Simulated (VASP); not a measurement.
# AlCr2C with r2SCAN + rVV10: from relaxation to properties

What structure does AlCr2C take at this level, and what are its properties? The steps: full relaxation (r2SCAN + rVV10) and second relaxation. The start is a computed cell from the Materials Project.

Main program and level: VASP 6.6.1; r2SCAN with rVV10, spin-polarised from a ferromagnetic start; plane waves and PAW (Al, Cr_pv, C).

## (1) Starting point

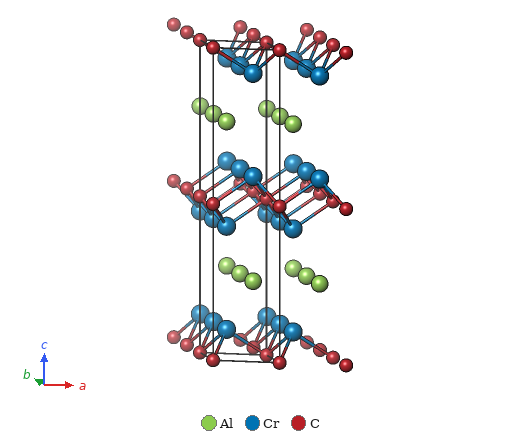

The cell as given, slightly off an axis (aluminium green, chromium blue, carbon red). 2×3×1 cells are drawn. Bonds to atoms that aren't drawn are left out. Some periodic images of atoms are drawn too.

## (2) Full relaxation (r2SCAN + rVV10)

The start need not lie at this functional's minimum. ISIF = 3 frees volume, shape and positions, and EDIFFG sets the threshold on forces and stress at which the search stops. r2SCAN adds the kinetic-energy density, costs more than a GGA and is run with LASPH. LUSE_VDW switches on a nonlocal correlation term for dispersion.

INCAR

```
SYSTEM = AlCr2C
PREC = Accurate
ENCUT = 520
EDIFF = 1E-06
NELM = 100
ISMEAR = 0
SIGMA = 0.05
LREAL = .FALSE.
ALGO = Normal
METAGGA = R2SCAN
LUSE_VDW = .TRUE.
IVDW_NL = 2
BPARAM = 11.95
CPARAM = 0.0093
LASPH = .TRUE.
NBANDS = 50
ISPIN = 2
MAGMOM = 0 0 3 3 3 3 0 0
LMAXMIX = 4
LORBIT = 11
LWAVE = .FALSE.
LCHARG = .FALSE.
KPAR = 4
IBRION = 2
NSW = 60
ISIF = 3
EDIFFG = -0.01
```

POSCAR

```
AlCr2C
1.0
    2.8251010646      0.0000000000      0.0000000000
   -1.4125505323      2.4466092902      0.0000000000
    0.0000000000      0.0000000000     12.6013736800
Al Cr C
2 4 2
Direct
    0.6666666700      0.3333333300      0.2500000000
    0.3333333300      0.6666666700      0.7500000000
    0.3333333300      0.6666666700      0.4149411600
    0.6666666700      0.3333333300      0.9149411600
    0.6666666700      0.3333333300      0.5850588400
    0.3333333300      0.6666666700      0.0850588400
    0.0000000000      0.0000000000      0.5000000000
    0.0000000000      0.0000000000      0.0000000000
```

KPOINTS

```
Automatic mesh
0
Gamma
9 9 2
0 0 0
```

PAW data sets: Al, Cr_pv and C (PBE family, release 64).

Command:

```console
$ mpirun -np 4 vasp_std
```

The program printed:

```text
[banner, memory and clock lines left out]
running    4 mpi-ranks, on    1 nodes
 distrk:  each k-point on    1 cores,    4 groups
 distr:  one band on    1 cores,    1 groups

 POSCAR found type information on POSCAR AlCrC
 POSCAR found :  3 types and       8 ions
|                                                                             |
|               ----> ADVICE to this user running VASP <----                  |
|                                                                             |
|     You have switched on vdW-DFT.                                           |
|     This routine was written and supplied by Jiri Klimes. We recommend      |
|     that you carefully read and cite the following publications:            |
|       J. Klimes, D.R. Bowler, A. Michelides                                 |
|          J. Phys.: Cond Matt. 22 022201 (2010)                              |
|       J. Klimes, D.R. Bowler, A. Michelides                                 |
|          Phys. Rev. B. 83, 195131 (2011)                                    |
|     and references therein.                                                 |
|                                                                             |

|                                                                             |
|               ----> ADVICE to this user running VASP <----                  |
|                                                                             |
|     You enforced a specific xc type in the INCAR file but a different       |
|     [... a line on the potential file left out ...]
|     I HOPE YOU KNOW WHAT YOU ARE DOING!                                     |
|                                                                             |

 LDA part: xc-table for (None), standard interpolation
 POSCAR, INCAR and KPOINTS ok, starting setup
 FFT: planning ... GRIDC
 FFT: planning ... GRID_SOFT
 FFT: planning ... GRID
 WAVECAR not read
 entering main loop
       N       E                     dE             d eps       ncg     rms          rms(c)
Total rVV10 correction in eV:      1.3343952    68.4304641
Total rVV10 correction in eV:      1.3343952    68.4304641
Total rVV10 correction in eV:      1.3343952    68.4304641
Total rVV10 correction in eV:      1.3343952    68.4304641
DAV:   1     0.735857107795E+03    0.73586E+03   -0.33290E+04  4808   0.143E+03
DAV:   2    -0.588630054397E+02   -0.79472E+03   -0.75341E+03  4810   0.456E+02
DAV:   3    -0.114459800130E+03   -0.55597E+02   -0.53312E+02  5392   0.130E+02
DAV:   4    -0.116333033229E+03   -0.18732E+01   -0.18590E+01  5442   0.220E+01
DAV:   5    -0.116393316302E+03   -0.60283E-01   -0.60168E-01  7302   0.344E+00    0.521E+01
Total rVV10 correction in eV:      1.2540674    68.4304617
Total rVV10 correction in eV:      1.2540674    68.4304617
Total rVV10 correction in eV:      1.2540674    68.4304617
Total rVV10 correction in eV:      1.2540674    68.4304617
DAV:   6    -0.920951964466E+02    0.24298E+02   -0.10530E+02  6058   0.818E+01    0.260E+01
Total rVV10 correction in eV:      1.2937752    68.4304614
Total rVV10 correction in eV:      1.2937752    68.4304614
Total rVV10 correction in eV:      1.2937752    68.4304614
Total rVV10 correction in eV:      1.2937752    68.4304614
DAV:   7    -0.918869831029E+02    0.20821E+00   -0.29241E+01  5490   0.400E+01    0.118E+01
Total rVV10 correction in eV:      1.2816274    68.4304617
Total rVV10 correction in eV:      1.2816274    68.4304617
Total rVV10 correction in eV:      1.2816274    68.4304617
Total rVV10 correction in eV:      1.2816274    68.4304617
DAV:   8    -0.921189045128E+02   -0.23192E+00   -0.23758E+00  5740   0.677E+00    0.577E+00
Total rVV10 correction in eV:      1.2699275    68.4304616
Total rVV10 correction in eV:      1.2699275    68.4304616
Total rVV10 correction in eV:      1.2699275    68.4304616
Total rVV10 correction in eV:      1.2699275    68.4304616
DAV:   9    -0.926089213337E+02   -0.49002E+00   -0.87010E-01  5888   0.586E+00    0.263E+00
Total rVV10 correction in eV:      1.2696645    68.4304616
Total rVV10 correction in eV:      1.2696645    68.4304616
Total rVV10 correction in eV:      1.2696645    68.4304616
Total rVV10 correction in eV:      1.2696645    68.4304616
DAV:  10    -0.928188889075E+02   -0.20997E+00   -0.13248E-01  5590   0.224E+00    0.270E+00
Total rVV10 correction in eV:      1.2697084    68.4304616
Total rVV10 correction in eV:      1.2697084    68.4304616
Total rVV10 correction in eV:      1.2697084    68.4304616
Total rVV10 correction in eV:      1.2697084    68.4304616
DAV:  11    -0.927729263753E+02    0.45963E-01   -0.10135E-02  5552   0.597E-01    0.271E+00
Total rVV10 correction in eV:      1.2697216    68.4304616
Total rVV10 correction in eV:      1.2697216    68.4304616
Total rVV10 correction in eV:      1.2697216    68.4304616
Total rVV10 correction in eV:      1.2697216    68.4304616
DAV:  12    -0.927741021956E+02   -0.11758E-02   -0.24905E-04  5758   0.931E-02    0.269E+00
Total rVV10 correction in eV:      1.2707014    68.4304616
Total rVV10 correction in eV:      1.2707014    68.4304616
Total rVV10 correction in eV:      1.2707014    68.4304616
Total rVV10 correction in eV:      1.2707014    68.4304616
DAV:  13    -0.927152497552E+02    0.58852E-01   -0.23845E-01  5680   0.268E+00    0.219E+00
Total rVV10 correction in eV:      1.2722438    68.4304616
Total rVV10 correction in eV:      1.2722438    68.4304616
Total rVV10 correction in eV:      1.2722438    68.4304616
Total rVV10 correction in eV:      1.2722438    68.4304616
DAV:  14    -0.926320123255E+02    0.83237E-01   -0.22342E-01  5842   0.259E+00    0.220E+00
Total rVV10 correction in eV:      1.2736262    68.4304616
Total rVV10 correction in eV:      1.2736262    68.4304616
Total rVV10 correction in eV:      1.2736262    68.4304616
Total rVV10 correction in eV:      1.2736262    68.4304616
DAV:  15    -0.925786593178E+02    0.53353E-01   -0.43072E-02  5848   0.109E+00    0.243E+00
Total rVV10 correction in eV:      1.2726011    68.4304617
Total rVV10 correction in eV:      1.2726011    68.4304617
Total rVV10 correction in eV:      1.2726011    68.4304617
Total rVV10 correction in eV:      1.2726011    68.4304617
DAV:  16    -0.926390418839E+02   -0.60383E-01   -0.20585E-02  5578   0.883E-01    0.212E+00
Total rVV10 correction in eV:      1.2714321    68.4304616
Total rVV10 correction in eV:      1.2714321    68.4304616
Total rVV10 correction in eV:      1.2714321    68.4304616
Total rVV10 correction in eV:      1.2714321    68.4304616
DAV:  17    -0.926997048886E+02   -0.60663E-01   -0.31368E-02  5886   0.984E-01    0.187E+00
Total rVV10 correction in eV:      1.2696109    68.4304616
[...]
Total rVV10 correction in eV:      1.2962997    68.4304639
Total rVV10 correction in eV:      1.2962997    68.4304639
DAV:   2    -0.935376533941E+02    0.37842E+00   -0.75419E+00  5436   0.211E+01    0.656E+00
Total rVV10 correction in eV:      1.2861926    68.4304639
Total rVV10 correction in eV:      1.2861926    68.4304639
Total rVV10 correction in eV:      1.2861926    68.4304639
Total rVV10 correction in eV:      1.2861926    68.4304639
DAV:   3    -0.930326916414E+02    0.50496E+00   -0.12649E+00  5460   0.878E+00    0.137E+00
Total rVV10 correction in eV:      1.2857132    68.4304639
Total rVV10 correction in eV:      1.2857132    68.4304639
Total rVV10 correction in eV:      1.2857132    68.4304639
Total rVV10 correction in eV:      1.2857132    68.4304639
DAV:   4    -0.930323574004E+02    0.33424E-03   -0.83010E-02  5598   0.126E+00    0.102E+00
Total rVV10 correction in eV:      1.2864203    68.4304639
Total rVV10 correction in eV:      1.2864203    68.4304639
Total rVV10 correction in eV:      1.2864203    68.4304639
Total rVV10 correction in eV:      1.2864203    68.4304639
DAV:   5    -0.930239995464E+02    0.83579E-02   -0.18055E-02  5356   0.944E-01    0.355E-01
Total rVV10 correction in eV:      1.2861798    68.4304639
Total rVV10 correction in eV:      1.2861798    68.4304639
Total rVV10 correction in eV:      1.2861798    68.4304639
Total rVV10 correction in eV:      1.2861798    68.4304639
DAV:   6    -0.930237528688E+02    0.24668E-03   -0.16923E-03  5922   0.264E-01    0.239E-01
Total rVV10 correction in eV:      1.2855729    68.4304639
Total rVV10 correction in eV:      1.2855729    68.4304639
Total rVV10 correction in eV:      1.2855729    68.4304639
Total rVV10 correction in eV:      1.2855729    68.4304639
DAV:   7    -0.930236636331E+02    0.89236E-04   -0.42867E-04  5206   0.144E-01    0.100E-01
Total rVV10 correction in eV:      1.2854481    68.4304639
Total rVV10 correction in eV:      1.2854481    68.4304639
Total rVV10 correction in eV:      1.2854481    68.4304639
Total rVV10 correction in eV:      1.2854481    68.4304639
DAV:   8    -0.930237076225E+02   -0.43989E-04   -0.54935E-05  5932   0.457E-02    0.386E-02
Total rVV10 correction in eV:      1.2854773    68.4304639
Total rVV10 correction in eV:      1.2854773    68.4304639
Total rVV10 correction in eV:      1.2854773    68.4304639
Total rVV10 correction in eV:      1.2854773    68.4304639
DAV:   9    -0.930237106529E+02   -0.30304E-05   -0.79640E-06  5340   0.207E-02    0.180E-02
Total rVV10 correction in eV:      1.2855297    68.4304639
Total rVV10 correction in eV:      1.2855297    68.4304639
Total rVV10 correction in eV:      1.2855297    68.4304639
Total rVV10 correction in eV:      1.2855297    68.4304639
DAV:  10    -0.930237144241E+02   -0.37711E-05   -0.33873E-06  4558   0.112E-02    0.502E-03
Total rVV10 correction in eV:      1.2855374    68.4304639
Total rVV10 correction in eV:      1.2855374    68.4304639
Total rVV10 correction in eV:      1.2855374    68.4304639
Total rVV10 correction in eV:      1.2855374    68.4304639
DAV:  11    -0.930237154968E+02   -0.10727E-05   -0.65480E-07  2540   0.482E-03    0.169E-03
Total rVV10 correction in eV:      1.2855383    68.4304639
Total rVV10 correction in eV:      1.2855383    68.4304639
Total rVV10 correction in eV:      1.2855383    68.4304639
Total rVV10 correction in eV:      1.2855383    68.4304639
DAV:  12    -0.930237152258E+02    0.27093E-06   -0.13060E-07  2420   0.187E-03
Total rVV10 correction in eV:      1.2855387    68.4304639
Total rVV10 correction in eV:      1.2855387    68.4304639
Total rVV10 correction in eV:      1.2855387    68.4304639
Total rVV10 correction in eV:      1.2855387    68.4304639
Total rVV10 correction in eV:      1.2855382    68.4304639
Total rVV10 correction in eV:      1.2855382    68.4304639
Total rVV10 correction in eV:      1.2855382    68.4304639
Total rVV10 correction in eV:      1.2855382    68.4304639
   2 F= -.93023715E+02 E0= -.93022553E+02  d E =0.613045E-02  mag=     3.8262
[...]
3 F= -.93040453E+02 E0= -.93039028E+02  d E =-.106072E-01  mag=     3.8150
 curvature:  -0.22 expect dE=-0.789E-03 dE for cont linesearch -0.575E-07
 trial: gam= 0.07670 g(F)=  0.346E-02 g(S)=  0.998E-04 ort =-0.111E-03 (trialstep = 0.889E+00)
 search vector abs. value=  0.383E-02
 bond charge predicted
       N       E                     dE             d eps       ncg     rms          rms(c)
Total rVV10 correction in eV:      1.2758243    68.4304623
Total rVV10 correction in eV:      1.2758243    68.4304623
Total rVV10 correction in eV:      1.2758243    68.4304623
Total rVV10 correction in eV:      1.2758243    68.4304623
DAV:   1    -0.930352085921E+02    0.52435E-02   -0.63571E-01  6554   0.150E+01    0.442E-01
Total rVV10 correction in eV:      1.2771242    68.4304630
Total rVV10 correction in eV:      1.2771242    68.4304630
Total rVV10 correction in eV:      1.2771242    68.4304630
Total rVV10 correction in eV:      1.2771242    68.4304630
DAV:   2    -0.930423309318E+02   -0.71223E-02   -0.88126E-02  4812   0.180E+00    0.295E-01
Total rVV10 correction in eV:      1.2769463    68.4304630
Total rVV10 correction in eV:      1.2769463    68.4304630
Total rVV10 correction in eV:      1.2769463    68.4304630
Total rVV10 correction in eV:      1.2769463    68.4304630
DAV:   3    -0.930420922522E+02    0.23868E-03   -0.28749E-03  5484   0.424E-01    0.115E-01
Total rVV10 correction in eV:      1.2771016    68.4304630
Total rVV10 correction in eV:      1.2771016    68.4304630
Total rVV10 correction in eV:      1.2771016    68.4304630
Total rVV10 correction in eV:      1.2771016    68.4304630
DAV:   4    -0.930420205782E+02    0.71674E-04   -0.47751E-04  5830   0.137E-01    0.727E-02
Total rVV10 correction in eV:      1.2770627    68.4304630
Total rVV10 correction in eV:      1.2770627    68.4304630
Total rVV10 correction in eV:      1.2770627    68.4304630
Total rVV10 correction in eV:      1.2770627    68.4304630
DAV:   5    -0.930420239597E+02   -0.33816E-05   -0.28535E-05  5914   0.366E-02    0.482E-02
Total rVV10 correction in eV:      1.2770228    68.4304630
Total rVV10 correction in eV:      1.2770228    68.4304630
Total rVV10 correction in eV:      1.2770228    68.4304630
Total rVV10 correction in eV:      1.2770228    68.4304630
DAV:   6    -0.930420310385E+02   -0.70788E-05   -0.63204E-06  5218   0.138E-02    0.319E-02
Total rVV10 correction in eV:      1.2769837    68.4304630
Total rVV10 correction in eV:      1.2769837    68.4304630
Total rVV10 correction in eV:      1.2769837    68.4304630
Total rVV10 correction in eV:      1.2769837    68.4304630
DAV:   7    -0.930420433030E+02   -0.12265E-04   -0.52352E-06  5142   0.162E-02    0.821E-03
Total rVV10 correction in eV:      1.2769652    68.4304630
Total rVV10 correction in eV:      1.2769652    68.4304630
Total rVV10 correction in eV:      1.2769652    68.4304630
Total rVV10 correction in eV:      1.2769652    68.4304630
DAV:   8    -0.930420488342E+02   -0.55311E-05   -0.13738E-06  3454   0.910E-03    0.246E-03
Total rVV10 correction in eV:      1.2769666    68.4304630
Total rVV10 correction in eV:      1.2769666    68.4304630
Total rVV10 correction in eV:      1.2769666    68.4304630
Total rVV10 correction in eV:      1.2769666    68.4304630
DAV:   9    -0.930420483496E+02    0.48451E-06   -0.24486E-07  2418   0.387E-03
Total rVV10 correction in eV:      1.2769665    68.4304630
Total rVV10 correction in eV:      1.2769665    68.4304630
Total rVV10 correction in eV:      1.2769665    68.4304630
Total rVV10 correction in eV:      1.2769665    68.4304630
Total rVV10 correction in eV:      1.2769670    68.4304630
Total rVV10 correction in eV:      1.2769670    68.4304630
Total rVV10 correction in eV:      1.2769670    68.4304630
Total rVV10 correction in eV:      1.2769670    68.4304630
   4 F= -.93042048E+02 E0= -.93040599E+02  d E =-.159550E-02  mag=     3.8100
 trial-energy change:   -0.001595  1 .order   -0.001533   -0.003158    0.000091
 step:   0.8661(harm=  0.8636)  dis= 0.00563  next Energy=   -93.042050 (dE=-0.160E-02)
 reached required accuracy - stopping structural energy minimisation
```

Run time: 54 min. Hardware: 4 MPI ranks of AMD EPYC 7R43, shared host; peak memory 2.3 GiB.

Lines that name or quote the potential files are left out of all logs, and their timing lines are given in words.

[end of part 1 of 2]

[Lines on the potential files, build, host, timing and source positions are cut from VASP's logs without a mark.]

[Logs are printed without paths, hosts, clocks, repeated set-up lines and the standing remarks that a program may print on its own settings, such as how far it seeks lower states.]

[Hosts, paths, dates, database ids (printed as entryN), source tags and the programs' standing remarks are cut or masked in the printed files.]

[A measured line is paired with the nearest computed mode of its activity, which favours agreement.]

[In band tables of VASP the shares of atoms and orbitals are scaled to a sum of 1 inside the atoms' spheres.]
